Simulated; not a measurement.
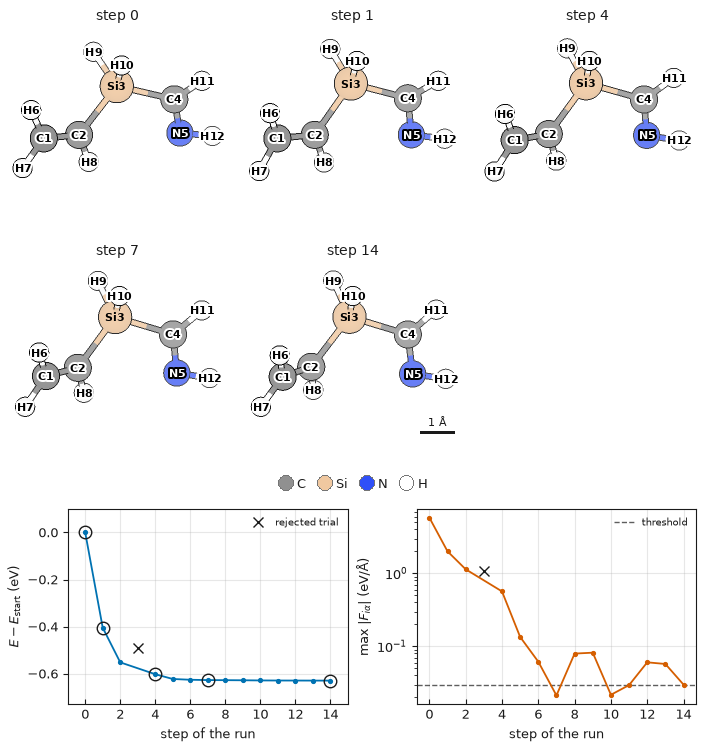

Frames of a relaxation of C3H7NSi (coarse preliminary run), marked on the history of the run. A ball-and-stick model, seen at a tilt.

The start comes from a force field.

All numbers below come from an electronic-structure code, RKS PBE-D4/def2-SVP. (force threshold 0.03 eV/Å; at most 200 steps)

> Describe the path.

After 13 accepted moves (14 points after the start) the energy has fallen by 0.629 eV. Largest force component: 5.8 eV/Å at the start, 0.03 eV/Å at the end. The line search rejected the trial step at point 3 of the run, counted from 0. The forces were under the threshold at step 7 (counted from 0), but the run went on from there. H6 moves most after the best rigid fit: 0.59 Å. By element the largest moves are H 0.59 Å, N 0.43 Å, C 0.21 Å, Si 0.15 Å. Among the contacts that change: C4–H11 1.031 → 1.122 Å, C4–N5 1.362 → 1.286 Å, C2–H8 1.041 → 1.106 Å, Si3–C4 1.848 → 1.910 Å. Among the angles between lasting bonds that change: C4–Si3–H9 114.4° → 106.7°, C2–Si3–C4 115.4° → 109.6°, C2–Si3–H10 106.1° → 110.8°. Among other motions, groups turn about C2–Si3 by about 25°, Si3–C4 by about 20°. From step 0 to 1: H6 moves most (0.19 Å), energy −0.405 eV. From step 1 to 4: C and H atoms move most (0.13 Å), energy −0.198 eV. From step 4 to 7: H6 moves most (0.19 Å), energy −0.025 eV. From step 7 to 14: H8 moves most (0.23 Å), energy −0.002 eV.

Timing: the run behind this (12 atoms in its input) took 17 s (wall time) on 4 threads of Arm Neoverse V1. The command was `dft run in.yaml --threads 4 --pin off --events-out ev --progress --plain --max-ram 10444MiB`. The host was shared, and the program was a development build.
